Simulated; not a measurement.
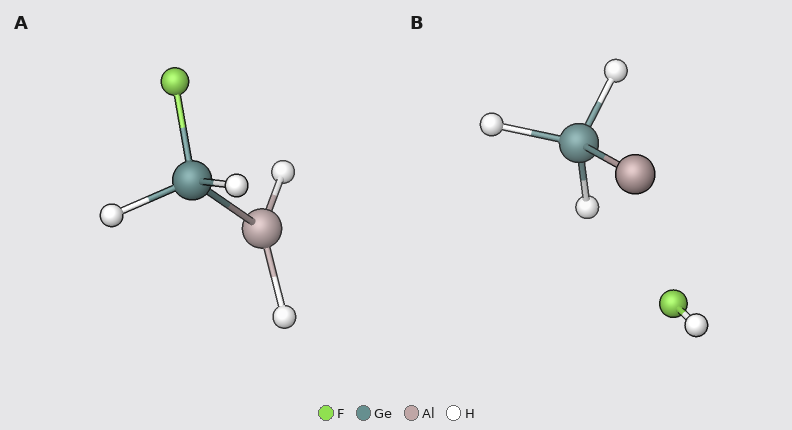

2 stationary structures of one formula. Geometries: PBE0-D4/def2-TZVP. Electronic energies: RHF-CCSD(T) (frozen core)/def2-TZVPP, without zero-point energy. No frequency run is at hand to confirm each as a minimum. Each is one conformer, not always the lowest.

### Which structure is the most stable?

A is lowest (Cs); B lies 1.379 eV above it (Cs).

Give E(B) − E(A) in eV at these levels too: PBE0-D4/def2-TZVP; r2SCAN-D4/def2-TZVPP; PBE0-D4/def2-TZVPP; ωB97M-V/def2-TZVPP; RHF-CCSD(T) (frozen core)/def2-TZVPP; B3LYP-D4/def2-TZVPP; PBE-D4/def2-TZVPP.

```tsv
level	E(B) − E(A) (eV)
PBE0-D4/def2-TZVP	+1.397
r2SCAN-D4/def2-TZVPP	+1.557
PBE0-D4/def2-TZVPP	+1.346
ωB97M-V/def2-TZVPP	+1.360
RHF-CCSD(T) (frozen core)/def2-TZVPP	+1.379
B3LYP-D4/def2-TZVPP	+1.376
PBE-D4/def2-TZVPP	+1.243
```

Run times: 14 timed runs behind this (inputs of 7 atoms) took 1.6 to 53 s of wall time each (median 3.4 s), on 2 threads of Arm Neoverse V2. The hosts were shared, so the times are rough. The program was a development build.
